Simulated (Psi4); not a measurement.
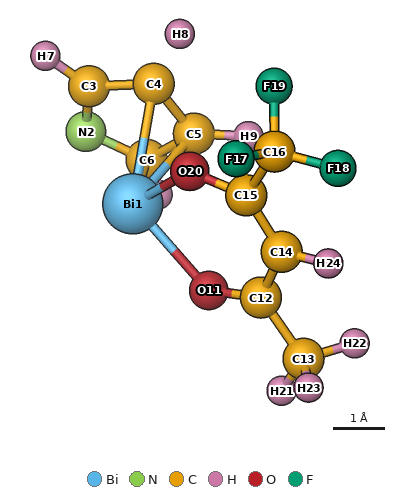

Figure 1. The input geometry (ball-and-stick view, seen at a tilt; atoms are numbered from 1 in the order of the input). Sticks mark near contacts. Bond lengths as drawn: Bi–C 2.33 to 2.60 Å, Bi–O 2.20 to 2.27 Å, C–C 1.37 to 1.55 Å, C–F 1.33 Å, C–H 1.07 to 1.09 Å, C–N 1.32 to 1.34 Å and C–O 1.27 to 1.28 Å.

## Property calculation of C9H8BiF3NO2 (charge +1) (part 1 of 2)

The run: property calculation of C9H8BiF3NO2, charge +1. Method and program: HF/def2-SVPD, RHF, core potentials def2 (Psi4 1.11).

A bond length was changed on purpose from its optimised value.

### Input file (input.json)
```
{
 "schema_name": "qcschema_input",
 "schema_version": 1,
 "molecule": {
  "schema_name": "qcschema_molecule",
  "schema_version": 2,
  "symbols": ["Bi", "N", "C", "C", "C", "C", "H", "H", "H", "H", "O", "C", "C", "C", "C", "C", "F", "F", "F", "O", "H", "H", "H", "H"],
  "geometry": [2.46092986, 1.62612823, 2.61008783, 7.55542362, 2.75879227, 1.19816006, 7.35702128, 0.23145366, 1.23567113, 5.39837684, -0.63778257, -0.3214632, 4.28113296, 1.62803685, -1.40431406, 5.80608525, 3.65202802, -0.3538909, 8.66170709, -0.87927067, 2.32402109, 4.80135945, -3.31663942, -1.04137138, 3.12433711, 1.72031218, -3.06734864, 5.70781949, 5.6255068, -0.81761079, -1.11050134, 3.77204452, 1.6070401, -3.16684461, 2.97650762, 0.68302072, -5.13251883, 4.88685066, 0.08169097, -3.74264416, 0.40891784, 0.184322, -2.20911252, -1.58873055, 0.76102862, -3.14139, -4.29472387, 0.17438204, -3.68733188, -5.51399406, 2.3046325, -5.19625929, -4.30267962, -1.27322376, -1.34170933, -5.57807468, -1.02772944, -0.01447908, -1.6187205, 1.79729773, -4.50233296, 6.76875331, 0.607923, -5.55315297, 4.8347887, -1.93379643, -6.88104462, 4.43201247, 1.06916736, -5.55149001, 0.01303911, -0.66671616],
  "molecular_charge": 1,
  "molecular_multiplicity": 1,
  "fix_symmetry": "c1"
 },
 "driver": "energy",
 "model": {
  "method": "scf",
  "basis": "def2-SVPD"
 },
 "keywords": {
  "scf_properties": ["MULTIPOLE(3)", "QUADRUPOLE", "WIBERG_LOWDIN_INDICES", "ESP_AT_NUCLEI"]
 }
}
```

Machine: 1 thread of Intel Xeon (Sapphire Rapids), 64 GiB of memory available, shared host.

Launch command:
```bash
psi4 --qcschema input.json -n 1 --memory 3300MB
```

### What the program printed
```
Psi4 1.11 release

   => Loading Basis Set <=

    Name: DEF2-SVPD
    Role: ORBITAL
    Keyword: BASIS

    !!!  WARNING: ECP capability is in beta. Please check occupations closely.  !!!

         ---------------------------------------------------------
                                   SCF
                              RHF Reference
                        1 Threads,   3147 MiB Core
         ---------------------------------------------------------

  ==> Geometry <==

    Molecular point group: c1
    Full point group: C1

    Geometry (in Bohr), charge = 1, multiplicity = 1:

       Center              X                  Y                   Z               Mass
    ------------   -----------------  -----------------  -----------------  -----------------
         BI           1.355790844743     1.095964618944     1.148303526495   208.980399100000
         N            6.450284604743     2.228628658944    -0.263624243505    14.003074004430
         C            6.251882264743    -0.298709951056    -0.226113173505    12.000000000000
         C            4.293237824743    -1.167946181056    -1.783247503505    12.000000000000
         C            3.175993944743     1.097873238944    -2.866098363505    12.000000000000
         C            4.700946234743     3.121864408944    -1.815675203505    12.000000000000
         H            7.556568074743    -1.409434281056     0.862236786495     1.007825032230
         H            3.696220434743    -3.846803031056    -2.503155683505     1.007825032230
         H            2.019198094743     1.190148568944    -4.529132943505     1.007825032230
         H            4.602680474743     5.095343188944    -2.279395093505     1.007825032230
         O           -2.215640355257     3.241880908944     0.145255796495    15.994914619570
         C           -4.271983625257     2.446344008944    -0.778763583505    12.000000000000
         C           -6.237657845257     4.356687048944    -1.380093333505    12.000000000000
         C           -4.847783175257    -0.121245771056    -1.277462303505    12.000000000000
         C           -3.314251535257    -2.118894161056    -0.700755683505    12.000000000000
         C           -4.246529015257    -4.824887481056    -1.287402263505    12.000000000000
         F           -4.792470895257    -6.044157671056     0.842848196495    18.998403162730
         F           -6.301398305257    -4.832843231056    -2.735008063505    18.998403162730
         F           -2.446848345257    -6.108238291056    -2.489513743505    18.998403162730
         O           -1.119618095257    -2.148884111056     0.335513426495    15.994914619570
         H           -5.607471975257     6.238589698944    -0.853861303505     1.007825032230
         H           -6.658291985257     4.304625088944    -3.395580733505     1.007825032230
         H           -7.986183635257     3.901848858944    -0.392616943505     1.007825032230
         H           -6.656629025257    -0.517124501056    -2.128500463505     1.007825032230

  Running in c1 symmetry.

  Rotational constants: A =      0.02068  B =      0.00860  C =      0.00708 [cm^-1]
  Rotational constants: A =    619.97841  B =    257.92565  C =    212.12808 [MHz]
  Nuclear repulsion = 1387.796419533853395

  Charge       = 1
  Multiplicity = 1
  Electrons    = 134
  Nalpha       = 67
  Nbeta        = 67

  ==> Algorithm <==

  SCF Algorithm Type is DF.
  DIIS enabled.
  MOM disabled.
  Fractional occupation disabled.
  Guess Type is SAD.
  Energy threshold   = 1.00e-06
  Density threshold  = 1.00e-06
  Integral threshold = 1.00e-12

  ==> Primary Basis <==

  Basis Set: DEF2-SVPD
    Blend: DEF2-SVPD
    Number of shells: 169
    Number of basis functions: 411
    Number of Cartesian functions: 444
    Spherical Harmonics?: true
    Max angular momentum: 2

  Core potential: DEF2-SVPD
    Number of shells: 4
    Number of ECP primitives: 18
    Number of ECP core electrons: 60
    Max angular momentum: 3

   => Loading Basis Set <=

    Name: (DEF2-SVPD AUX)
    Role: JKFIT
    Keyword: DF_BASIS_SCF

  ==> Integral Setup <==

  DFHelper Memory: AOs need 1.796 GiB; user supplied 2.305 GiB.
  SCF_SUBTYPE=INCORE selected. In-core MEM_DF algorithm will be used.
  Using in-core AOs.

  ==> MemDFJK: Density-Fitted J/K Matrices <==

    J tasked:                   Yes
    K tasked:                   Yes
    wK tasked:                   No
    Memory [MiB]:              2360
    Algorithm:                 Core
    Schwarz Cutoff:           1E-12
    Mask sparsity (%):      10.3741
    Fitting Condition:        1E-10

   => Auxiliary Basis Set <=

  Basis Set: (DEF2-SVPD AUX)
    Blend: DEF2-UNIVERSAL-JKFIT
    Number of shells: 476
    Number of basis functions: 1532
    Number of Cartesian functions: 1880
    Spherical Harmonics?: true
    Max angular momentum: 6

  Minimum eigenvalue in the overlap matrix is 1.7065336532E-05.
  Reciprocal condition number of the overlap matrix is 1.4160990202E-06.
    Using symmetric orthogonalization.

  ==> Pre-Iterations <==

  SCF Guess: Superposition of Atomic Densities via on-the-fly atomic UHF (no occupation information).

   -------------------------
    Irrep   Nso     Nmo
   -------------------------
     A        411     411
   -------------------------
    Total     411     411
   -------------------------

  ==> Iterations <==

                           Total Energy        Delta E     RMS |[F,P]|

   @DF-RHF iter SAD: -1059.14646102114898   -1.05915e+03   0.00000e+00
   @DF-RHF iter   1: -1060.16922681980623   -1.02277e+00   2.28433e-03 ADIIS/DIIS
   @DF-RHF iter   2: -1060.46453955211587   -2.95313e-01   1.39158e-03 ADIIS/DIIS
   @DF-RHF iter   3: -1060.58586278010739   -1.21323e-01   2.55033e-04 ADIIS/DIIS
   @DF-RHF iter   4: -1060.59227626482925   -6.41348e-03   9.77120e-05 DIIS
   @DF-RHF iter   5: -1060.59334131273226   -1.06505e-03   2.61824e-05 DIIS
   @DF-RHF iter   6: -1060.59343917413321   -9.78614e-05   9.13403e-06 DIIS
   @DF-RHF iter   7: -1060.59345859708174   -1.94229e-05   3.17112e-06 DIIS
   @DF-RHF iter   8: -1060.59346130043309   -2.70335e-06   1.22003e-06 DIIS
   @DF-RHF iter   9: -1060.59346183642174   -5.35989e-07   6.23708e-07 DIIS
  Energy and wave function converged.

  ==> Post-Iterations <==

    Orbital Energies [Eh]
    ---------------------

    Doubly Occupied:

       1A    -26.463357     2A    -26.462585     3A    -26.460648
       4A    -20.746889     5A    -20.743321     6A    -15.734251
       7A    -11.648705     8A    -11.525219     9A    -11.519731
      10A    -11.461404    11A    -11.461071    12A    -11.447342
      13A    -11.445919    14A    -11.382478    15A    -11.378345
      16A     -6.934490    17A     -4.513688    18A     -4.512902
      19A     -4.509551    20A     -1.839977    21A     -1.738340
      22A     -1.736149    23A     -1.588038    24A     -1.583151
      25A     -1.570898    26A     -1.566031    27A     -1.562833
      28A     -1.549960    29A     -1.526282    30A     -1.459097
      31A     -1.236067    32A     -1.215007    33A     -1.163853
      34A     -1.150319    35A     -1.107866    36A     -1.021569
      37A     -0.993279    38A     -0.953703    39A     -0.953005
      40A     -0.944489    41A     -0.932784    42A     -0.925138
      43A     -0.870143    44A     -0.867979    45A     -0.855031
      46A     -0.837915    47A     -0.827816    48A     -0.819010
      49A     -0.792828    50A     -0.790398    51A     -0.777181
      52A     -0.771509    53A     -0.766524    54A     -0.755884
      55A     -0.741709    56A     -0.734875    57A     -0.733559
      58A     -0.703387    59A     -0.696337    60A     -0.687306
      61A     -0.662804    62A     -0.619299    63A     -0.613892
      64A     -0.600299    65A     -0.561885    66A     -0.518448
      67A     -0.514703

    Virtual:

      68A     -0.109409    69A     -0.095838    70A     -0.087021
      71A     -0.074976    72A     -0.042629    73A     -0.029472
      74A     -0.017859    75A     -0.002020    76A      0.004276
      77A      0.011005    78A      0.012376    79A      0.026165
      80A      0.027705    81A      0.032601    82A      0.046236
      83A      0.049794    84A      0.052427    85A      0.055477
      86A      0.064214    87A      0.074308    88A      0.078063
      89A      0.085307    90A      0.088067    91A      0.092908
      92A      0.105716    93A      0.110705    94A      0.116729
      95A      0.119552    96A      0.124829    97A      0.127983
      98A      0.135584    99A      0.144672   100A      0.147341
     101A      0.150313   102A      0.159748   103A      0.164903
     104A      0.165382   105A      0.180116   106A      0.183041
     107A      0.191553   108A      0.197369   109A      0.201205
     110A      0.202468   111A      0.214962   112A      0.215733
     113A      0.227160   114A      0.229851   115A      0.237029
     116A      0.239841   117A      0.251643   118A      0.252732
     119A      0.258517   120A      0.267048   121A      0.269639
     122A      0.276542   123A      0.277551   124A      0.285344
     125A      0.289041   126A      0.290716   127A      0.301971
     128A      0.304671   129A      0.309616   130A      0.314234
     131A      0.315903   132A      0.318626   133A      0.324447
     134A      0.328682   135A      0.333277   136A      0.335856
     137A      0.338903   138A      0.345254   139A      0.349834
     140A      0.353241   141A      0.358812   142A      0.362912
     143A      0.366492   144A      0.367614   145A      0.371454
     146A      0.379066   147A      0.384224   148A      0.389158
     149A      0.393419   150A      0.401033   151A      0.405922
     152A      0.408686   153A      0.412387   154A      0.415690
     155A      0.419135   156A      0.422688   157A      0.425519
     158A      0.427333   159A      0.432594   160A      0.437692
     161A      0.443972   162A      0.445997   163A      0.456933
     164A      0.464987   165A      0.466424   166A      0.469199
     167A      0.477098   168A      0.481737   169A      0.484602
     170A      0.491290   171A      0.495368   172A      0.499858
     173A      0.502142   174A      0.510217   175A      0.514995
     176A      0.522873   177A      0.536727   178A      0.542035
     179A      0.544621   180A      0.549910   181A      0.555051
     182A      0.564536   183A      0.567497   184A      0.576293
     185A      0.577500   186A      0.585106   187A      0.594218
     188A      0.598797   189A      0.605627   190A      0.611522
     191A      0.620758   192A      0.624767   193A      0.627987
     194A      0.640598   195A      0.644946   196A      0.651583
     197A      0.654037   198A      0.657731   199A      0.669923
     200A      0.675135   201A      0.679164   202A      0.696511
     203A      0.698016   204A      0.712573   205A      0.717376
     206A      0.725724   207A      0.725934   208A      0.729161
     209A      0.736659   210A      0.744274   211A      0.761626
     212A      0.769168   213A      0.773254   214A      0.782027
     215A      0.784979   216A      0.790031   217A      0.800271
     218A      0.803557   219A      0.818634   220A      0.821068
     221A      0.830943   222A      0.836123   223A      0.847092
     224A      0.858374   225A      0.865911   226A      0.880137
     227A      0.885993   228A      0.890732   229A      0.897373
     230A      0.920418   231A      0.925616   232A      0.928354
     233A      0.931300   234A      0.956633   235A      0.962618
     236A      0.975979   237A      0.983264   238A      0.995207
     239A      1.009841   240A      1.019669   241A      1.027825
     242A      1.043236   243A      1.059933   244A      1.072666
     245A      1.084027   246A      1.090976   247A      1.097512
     248A      1.103062   249A      1.112801   250A      1.115745
     251A      1.123736   252A      1.128791   253A      1.144290
     254A      1.148769   255A      1.156442   256A      1.164818
     257A      1.177484   258A      1.193131   259A      1.201498
     260A      1.212759   261A      1.219126   262A      1.225024
     263A      1.241247   264A      1.251129   265A      1.261042
     266A      1.269474   267A      1.286055   268A      1.301036
     269A      1.308367   270A      1.318553   271A      1.337452
     272A      1.349361   273A      1.366427   274A      1.390115
     275A      1.406242   276A      1.419773   277A      1.429997
     278A      1.434841   279A      1.470088   280A      1.482536
     281A      1.497084   282A      1.505002   283A      1.526572
     284A      1.557876   285A      1.602162   286A      1.659259
     287A      1.671015   288A      1.677254   289A      1.685451
     290A      1.697010   291A      1.715763   292A      1.730882
     293A      1.745728   294A      1.766063   295A      1.781444
     296A      1.794010   297A      1.800155   298A      1.809539
     299A      1.813578   300A      1.828839   301A      1.839992
     302A      1.851417   303A      1.861880   304A      1.881127
     305A      1.884839   306A      1.893581   307A      1.907849
     308A      1.916830   309A      1.925211   310A      1.952132
     311A      1.965317   312A      1.984873   313A      1.997257
     314A      2.020484   315A      2.025215   316A      2.030035
     317A      2.040002   318A      2.057799   319A      2.069785
     320A      2.094950   321A      2.105776   322A      2.115207
     323A      2.131396   324A      2.138844   325A      2.146177
     326A      2.162612   327A      2.182176   328A      2.186654
     329A      2.193838   330A      2.212668   331A      2.223829
     332A      2.244283   333A      2.249866   334A      2.256418
     335A      2.273640   336A      2.278934   337A      2.297435
     338A      2.307625   339A      2.326420   340A      2.341563
     341A      2.348545   342A      2.355291   343A      2.390712
     344A      2.415277   345A      2.423297   346A      2.441208
     347A      2.453143   348A      2.461933   349A      2.494178
     350A      2.530109   351A      2.550021   352A      2.565665
     353A      2.592143   354A      2.612034   355A      2.626790
     356A      2.634126   357A      2.651240   358A      2.672865
     359A      2.721912   360A      2.745150   361A      2.752002
     362A      2.758903   363A      2.764694   364A      2.784990
     365A      2.804639   366A      2.900497   367A      2.910665
     368A      2.931469   369A      2.995170   370A      3.032488
     371A      3.074588   372A      3.091120   373A      3.132611
     374A      3.154292   375A      3.159890   376A      3.181029
     377A      3.205277   378A      3.217083   379A      3.268650
     380A      3.280132   381A      3.323419   382A      3.339050
     383A      3.353580   384A      3.373483   385A      3.384671
     386A      3.516804   387A      3.530662   388A      3.542199
     389A      3.612544   390A      3.623885   391A      3.637024
     392A      3.639750   393A      3.664975   394A      3.672872
     395A      3.681125   396A      3.695333   397A      3.705827
     398A      3.739174   399A      3.762384   400A      3.840200
     401A      3.953521   402A      3.995523   403A      4.008662
     404A      4.061410   405A      4.134771   406A      4.325454
     407A      4.380386   408A     22.325680   409A     22.746628
     410A     23.001015   411A     55.811099

    Final Occupation by Irrep:
              A
    DOCC [    67 ]
    NA   [    67 ]
    NB   [    67 ]

  @DF-RHF Final Energy: -1060.59346183642174

   => Energetics <=

    Nuclear Repulsion Energy =           1387.7964195338533955
    One-Electron Energy =               -4279.1989900820390176
    Two-Electron Energy =                1830.8091087117636562
    Total Energy =                      -1060.5934618364217386

Computation Completed

Properties will be evaluated at   0.000000,   0.000000,   0.000000 [a0]

Properties computed using the SCF density matrix

 Multipole Moments:

 ------------------------------------------------------------------------------------
     Multipole            Electronic (a.u.)      Nuclear  (a.u.)        Total (a.u.)
 ------------------------------------------------------------------------------------

 L = 1.  Multiply by 2.5417464519 to convert [e a0] to [Debye]
 Dipole X            :        108.2395927         -108.2241230            0.0154698
 Dipole Y            :         75.0208323          -73.4118870            1.6089453
 Dipole Z            :         98.2920727          -98.9369722           -0.6448994
 Magnitude           :                                                    1.7334473
```

Timing: the Psi4 run behind this (24 atoms in its input) needed 64 s of wall time on one thread of Intel Xeon Platinum 8488C (Sapphire Rapids). The machine was shared with other jobs, which can slow a run.
